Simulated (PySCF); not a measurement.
**Run report: CH6OSn, single-point calculation**

CH6OSn (Sn(OMe)H3), computed with r2SCAN/STO-3G, RKS, dispersion D3(BJ) (PySCF 2.14.0).

The geometry comes from this level: GFN2-xTB.

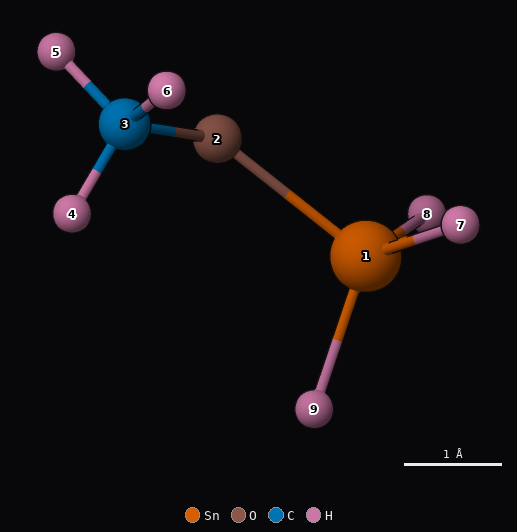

*The structure (ball-and-stick view, seen at a tilt; atoms are numbered from 1 in the order of the input). Sticks mark near contacts.*

Bond lengths as drawn: C–H 1.09 Å, C–O 1.40 Å, H–Sn 1.65 to 1.67 Å and O–Sn 1.96 Å.

**Results in brief**

| quantity | value |
| --- | --- |
| outcome | converged |
| total energy | −6080.870997 hartree |
| dispersion energy | −0.001432 hartree |
| basis functions | 43 |
| HOMO | −1.85 eV |
| LUMO | 4.61 eV |
| dipole moment | 1.15 D |
| hardware | 1 thread of Arm Neoverse V2, 24 GiB of memory available, shared host |
| wall time | 5.7 s |
| peak memory | 0.27 GiB |

**Remarks**

The record of the run, not the program, notes: no relativistic term for heavy atoms.

**The input (input.py)**
```python
# Sn(OMe)H3
from pyscf import gto, dft

mol = gto.Mole()
mol.atom = 'input.xyz'
mol.max_memory = 1860
mol.basis = 'sto-3g'
mol.verbose = 3
mol.build()

mf = dft.RKS(mol, xc='r2scan')
mf.disp = 'd3bj'
mf.kernel()

e_tot = mf.e_tot
print('E = %.10f Eh' % e_tot)
```

**File input.xyz**
```
9
CH6OSn
Sn    -0.368890     0.586220    -1.346660
O     -0.283060     0.457290     0.609050
C      0.341520    -0.542080     1.363310
H     -0.076510    -1.532100     1.165880
H      0.170730    -0.294040     2.410880
H      1.419060    -0.578360     1.184350
H      1.178950     0.645770    -1.983380
H     -1.206480     2.001750    -1.437580
H     -1.175310    -0.744450    -1.965840
```

Run as:
```bash
OMP_NUM_THREADS=1 python input.py
```

**Output**
```
converged SCF energy = -6080.87099737793
E = -6080.8709973779 Eh
```

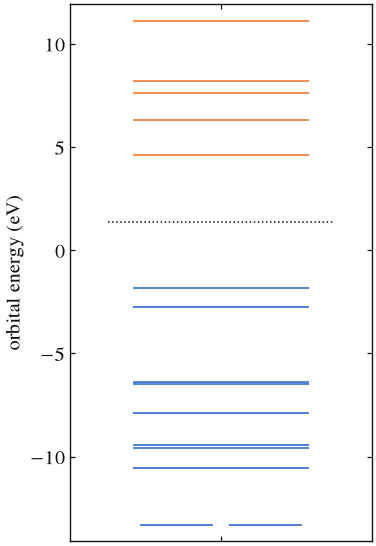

*Orbital energies near the frontier; the dotted line parts filled from empty levels, and levels within 0.02 eV of each other stand side by side.*

Highest filled −1.85 eV, lowest empty 4.61 eV, 6.46 eV apart.
